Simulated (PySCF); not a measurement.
C$_{2}$H$_{6}$B$_{2}$N$_{4}$

Input

```
{"job": {"kind": "nmr", "xc": "PBE0", "basis": "pcSseg-1"}, "charge": 0, "multiplicity": 1}
N      1.320077     2.845159     0.000501
C      1.042560     1.733841     0.050793
B      0.641663     0.233801     0.113384
C      1.847260    -0.681220     0.465562
N      2.724864    -1.371777     0.725621
N     -0.126243    -0.244322    -1.182591
B     -1.403502    -0.511307    -0.254079
N     -0.607076    -0.022512     1.047045
H     -0.257483     0.465199    -1.894432
H      0.253940    -1.070162    -1.630666
H     -1.671582    -1.662271    -0.197816
H     -2.298833     0.215333    -0.518881
H     -0.477093    -0.732729     1.758402
H     -0.989231     0.802494     1.494991
```

Launched as:

```sh
OMP_NUM_THREADS=1 python probes_run.py task.json out
```

Geometry: GFN2-xTB.

The calculation used PBE0/pcSseg-1, SCF density, gas phase, non-relativistic (PySCF).

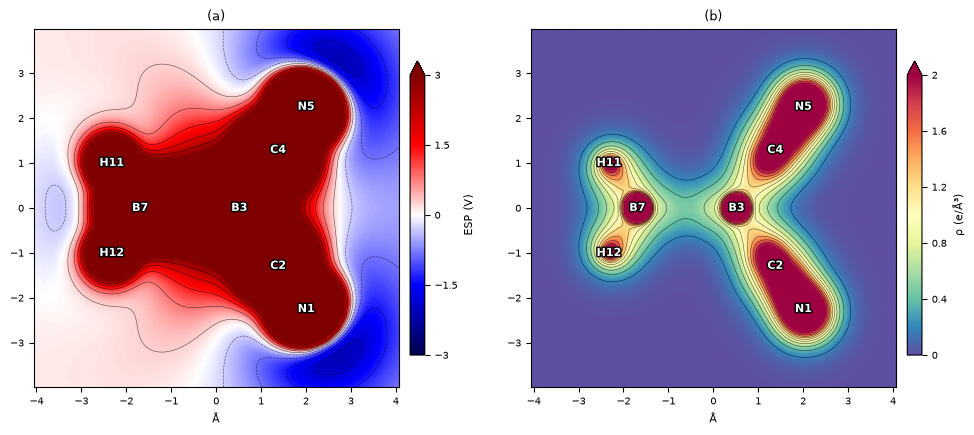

Figure 1. (a) electrostatic potential; (b) total electron density on the plane of atoms H11, B7 and H12.

Q: Interpret the plot.

A: The section cuts through N, C, B and H sites.
C–N (1.15 Å): the density is about 3.6 e/Å³ at the midpoint.
C–B (1.55 Å): ρ is about 1.4 e/Å³ halfway.
B–H (1.18 Å): ρ at the midpoint is about 1.3 e/Å³.
In this plane, outside the dense part of the molecule, the potential is most negative (−2.1 V) near N1 and N5.

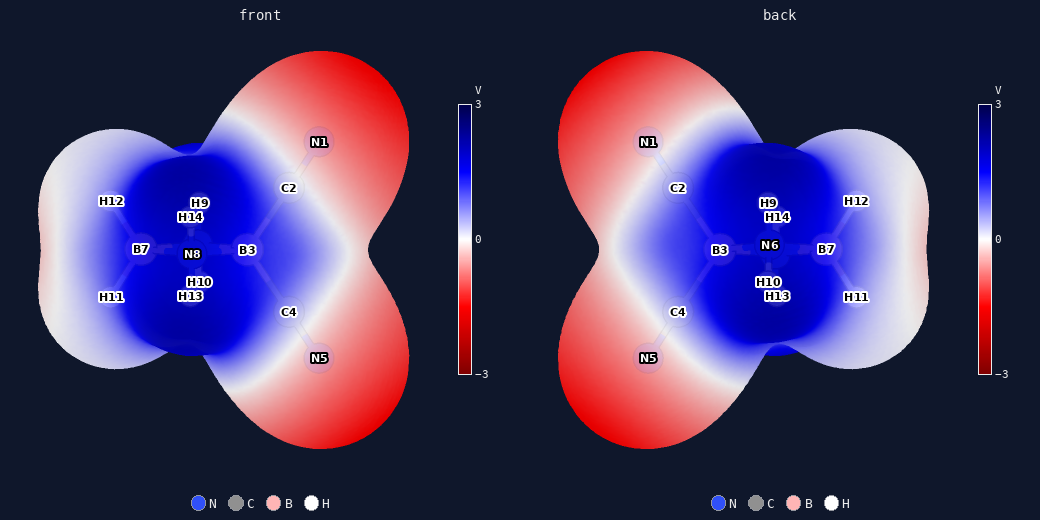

Figure 2. The electrostatic potential painted on the density surface at 0.001 e/bohr³, seen from the front and from behind; red is negative and blue positive.

Q: Which sites attract a positive test charge, and which a negative one?

A: A positive charge is drawn to the negative regions and a negative charge to the positive ones. The most negative region (about −1.5 V) lies over N1 and N5, the most positive (about +2.2 V) over H9, H10, H13 and H14.

The PBE0/pcSseg-1 NMR shielding run behind this (14 atoms in its input) took 15 s of wall time on one thread of AMD EPYC 9R45, with a peak memory of 0.74 GiB. The host was shared with other jobs.
